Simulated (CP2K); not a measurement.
# GFN1-xTB run of C2H6SSi2 (SMILES [SiH3][SiH]1C=CS1)

What is the vertical electron affinity of C2H6SSi2 at GFN1-xTB? 

The calculation is run with CP2K 2026.2.

2 further runs of the same task are left out: 2 set aside as unsound or not needed.

## (1) The structure to begin with

C2H6SSi2 has 11 atoms, charge 0, and is taken as a singlet. SMILES: `[SiH3][SiH]1C=CS1`. The shape comes from a force field and isn't a relaxed structure.

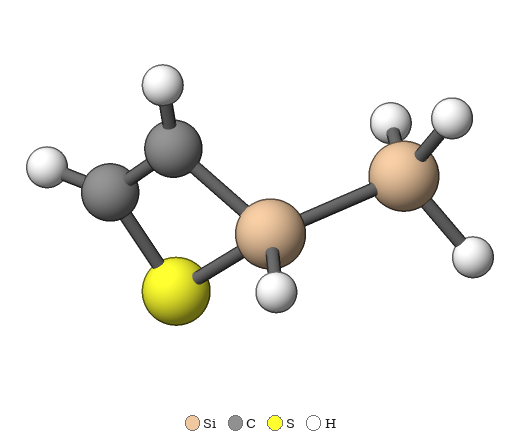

Viewed from a chosen angle; silicon light orange, carbon grey, sulfur yellow, hydrogen white.

## (2) Energy and forces at GFN1-xTB

Contents of qs.inp:

```
&global
 project_name qs
 run_type ENERGY_FORCE
 print_level MEDIUM
&end global
&force_eval
 method QS
 &dft
  charge 0
  multiplicity 1
  &qs
   method XTB
   eps_default 1.0E-10
   &xtb
    gfn_type TBLITE
    &tblite
     method GFN1
    &end tblite
    check_atomic_charges F
   &end xtb
  &end qs
  &poisson
   periodic NONE
   poisson_solver ANALYTIC
  &end poisson
  &scf
   scf_guess ATOMIC
   eps_scf 1.0E-06
   max_scf 150
   added_mos 2
   &diagonalization
    algorithm STANDARD
   &end diagonalization
   &mixing
    method DIRECT_P_MIXING
    alpha 0.4
   &end mixing
   &smear ON
    method FERMI_DIRAC
    electronic_temperature [K] 300
   &end smear
  &end scf
  &print
   &moments
    periodic F
    reference COM
    max_moment 1
   &end moments
   &mo ON
    energies T
    occupation_numbers T
    ndigits 6
    &each
     qs_scf 0
    &end each
    add_last NUMERIC
   &end mo
   &hirshfeld OFF
   &end hirshfeld
  &end print
 &end dft
 &subsys
  &cell
   abc [angstrom] 17.2 15.2 15.9
   periodic NONE
  &end cell
  &coord
   Si     6.888050     7.718600     8.721700
   Si     9.039350     8.289200     8.635400
   C     10.111450     6.991000     7.879400
   C     10.607750     7.662600     6.771500
   S      9.697950     9.200900     6.836500
   H      5.996450     8.981200     8.958200
   H      6.393650     7.131900     7.452200
   H      6.604350     6.817500     9.806100
   H      9.646050     8.937800     9.886100
   H     10.412250     5.999100     8.276300
   H     11.203550     7.295000     6.013900
  &end coord
 &end subsys
 &print
  &forces ON
  &end forces
 &end print
&end force_eval
```

Launch:

```sh
OMP_NUM_THREADS=1 cp2k.psmp -i qs.inp > qs.out 2>&1
```

Log:

```text
CP2K| version string:                                       CP2K version 2026.2
[...]
 GLOBAL| Method name                                                        CP2K
[...]
 GLOBAL| Run type                                                   ENERGY_FORCE
[...]
                             - Atoms:                                         11
[...]
                             - Spherical basis functions:                     47
[...]
 Number of electrons:                                                         28
[...]
  *** SCF run converged in    12 steps ***
[...]
  Fermi energy:                                                -0.31932086071212
[...]
 TB_DIPOLE| Moment [Debye]          0.55808827      -0.48665564       0.02752843
 TB_DIPOLE| Derivative [a.u.]       0.00000000       0.00000000       0.00000000
[...]
 ENERGY| Total FORCE_EVAL ( QS ) energy [hartree]            -14.822399226270726
 FORCES| Atomic forces [hartree/bohr]
 FORCES|   Atom     x               y               z               |f|
 FORCES|      1 -3.77895149E-02  2.00798870E-02 -4.18495150E-03   4.29972455E-02
 FORCES|      2  2.89764827E-02  2.05298333E-02  9.70971421E-03   3.68156102E-02
 FORCES|      3  3.38082065E-02 -2.38693985E-02 -9.80404183E-04   4.13969106E-02
 FORCES|      4 -5.64657894E-02 -9.01524133E-03  7.00773171E-02   9.04460631E-02
 FORCES|      5  8.44019312E-03  2.44872069E-02 -2.20347113E-02   3.40057152E-02
 FORCES|      6  1.03844674E-02 -2.23514508E-02 -3.43235976E-03   2.48838423E-02
 FORCES|      7  6.78115624E-04  1.89762843E-03  7.75589954E-03   8.01341451E-03
 FORCES|      8 -6.26430268E-03 -5.29822461E-03  4.16983725E-03   9.20327196E-03
 FORCES|      9 -6.78003796E-03 -8.92797538E-03 -1.66336093E-02   2.00587791E-02
 FORCES|     10  3.34209273E-03  7.89004066E-03 -1.65984956E-02   1.86797318E-02
 FORCES|     11  2.16700868E-02 -5.42230561E-03 -2.78482364E-02   3.57003968E-02
 FORCES| Sum     2.42861287E-17  8.67361738E-19 -1.73472348E-16
 FORCES| Total atomic force                                       1.75166275E-16
[...]
```

Wall time 1.2 s (1 thread of Intel Xeon Platinum 8488C (Sapphire Rapids), shared host); peak memory 0.19 GiB.

## (3) The doublet anion

Contents of calc.inp:

```
&global
  project_name calc
  run_type ENERGY_FORCE
  print_level MEDIUM
&end global

&force_eval
  method Quickstep
  &dft
    charge -1
    multiplicity 2
    uks T
    &qs
      method XTB
      eps_default 1.0E-10
      &xtb
        gfn_type TBLITE
        &tblite
          method GFN1
        &end tblite
        check_atomic_charges F
      &end xtb
    &end qs
    ! no periodic images
    &poisson
      periodic NONE
      poisson_solver ANALYTIC
    &end poisson
    &scf
      scf_guess ATOMIC
      eps_scf 1.0E-06
      max_scf 150
      added_mos 8
      &diagonalization
        algorithm STANDARD
      &end diagonalization
      &mixing
        method DIRECT_P_MIXING
        alpha 0.4
      &end mixing
    &end scf
    ! extra output
    &print
      &moments
        periodic F
        reference COM
        max_moment 1
      &end moments
      &mo ON
        energies T
        occupation_numbers T
        ndigits 6
        &each
          qs_scf 0
        &end each
        add_last NUMERIC
      &end mo
      &hirshfeld OFF
      &end hirshfeld
    &end print
  &end dft
  &subsys
    ! box in angstrom
    &cell
      abc [angstrom] 17.2 15.2 15.9
      periodic NONE
    &end cell
    &coord
      Si     6.888050     7.718600     8.721700
      Si     9.039350     8.289200     8.635400
      C     10.111450     6.991000     7.879400
      C     10.607750     7.662600     6.771500
      S      9.697950     9.200900     6.836500
      H      5.996450     8.981200     8.958200
      H      6.393650     7.131900     7.452200
      H      6.604350     6.817500     9.806100
      H      9.646050     8.937800     9.886100
      H     10.412250     5.999100     8.276300
      H     11.203550     7.295000     6.013900
    &end coord
  &end subsys
  &print
    &forces ON
    &end forces
  &end print
&end force_eval
```

Launch:

```sh
OMP_NUM_THREADS=1 cp2k.psmp -i calc.inp > calc.out 2>&1
```

Log:

```text
CP2K| version string:                                       CP2K version 2026.2
[...]
 GLOBAL| Method name                                                        CP2K
[...]
 GLOBAL| Run type                                                   ENERGY_FORCE
[...]
                             - Atoms:                                         11
[...]
                             - Spherical basis functions:                     47
[...]
 Number of electrons:                                                         15
[...]
  *** SCF run converged in    21 steps ***
[...]
  Fermi energy:                                                -0.08593446773597
[...]
 TB_DIPOLE| Moment [Debye]          1.12062973       1.09027767      -1.07346177
 TB_DIPOLE| Derivative [a.u.]       0.00000000       0.00000000       0.00000000
[...]
 ENERGY| Total FORCE_EVAL ( QS ) energy [hartree]            -15.007622507478809
 FORCES| Atomic forces [hartree/bohr]
 FORCES|   Atom     x               y               z               |f|
 FORCES|      1 -1.42820338E-02  2.15914737E-02 -4.77325599E-03   2.63239853E-02
 FORCES|      2  2.06153015E-02  5.36528757E-03  6.09505420E-03   2.21568646E-02
 FORCES|      3  9.95223855E-03 -3.09423835E-02  4.37820002E-02   5.45283567E-02
 FORCES|      4 -2.24523290E-02  6.16016392E-03  2.45519975E-02   3.38357101E-02
 FORCES|      5  2.07535441E-03  2.60545349E-02 -2.01814502E-02   3.30217628E-02
 FORCES|      6 -8.62921718E-04 -2.25961027E-02 -3.36508800E-03   2.28615902E-02
 FORCES|      7 -3.81475151E-03  4.72369257E-03  8.58419147E-03   1.05144636E-02
 FORCES|      8 -7.68908226E-03 -2.61201075E-03  2.51990193E-03   8.50261677E-03
 FORCES|      9 -4.85542604E-03 -6.63759934E-03 -9.66015393E-03   1.26866647E-02
 FORCES|     10  2.20589520E-03  5.39581196E-03 -1.59187443E-02   1.69524977E-02
 FORCES|     11  1.91077547E-02 -6.50286826E-03 -3.16344528E-02   3.75250875E-02
 FORCES| Sum     1.07552856E-16 -2.09034179E-16 -1.87350135E-16
 FORCES| Total atomic force                                       3.00604354E-16
[...]
```

Wall time 1.2 s (1 thread of Intel Xeon Platinum 8488C (Sapphire Rapids), shared host); peak memory 0.19 GiB.

## (4) Results

At GFN1-xTB:

| quantity | value |
| --- | --- |
| singlet C2H6SSi2: total energy | -14.82240 Eh |
| singlet C2H6SSi2: dipole moment (from atomic charges alone) | 0.74 D |
| singlet C2H6SSi2: HOMO energy | -11.00 eV |
| singlet C2H6SSi2: LUMO energy | -7.79 eV |
| singlet C2H6SSi2: HOMO–LUMO gap | 3.21 eV |
| singlet C2H6SSi2: largest force on an atom | 4.651 eV/Å |
| doublet anion: total energy | -15.00762 Eh |
| doublet anion: HOMO energy (highest over α and β) | -2.42 eV |
| doublet anion: LUMO energy (lowest over α and β) | -2.25 eV |
| doublet anion: largest force on an atom | 2.804 eV/Å |
| vertical electron affinity (to the doublet anion) | 5.040 eV |

**Reading.** At fixed nuclei the extra electron is bound by 5.04 eV (486 kJ/mol). The largest force (singlet C2H6SSi2) is 4.65 eV/Å: the shape isn't a stationary point for this species at this level. A minimal valence basis can't be trusted even for the sign of an electron affinity. xTB total energies overstate such differences by several eV unless an empirical shift is taken off; none is applied here. The dipole (singlet C2H6SSi2) comes from point charges on the atoms alone, without atomic dipoles, so it is partial.
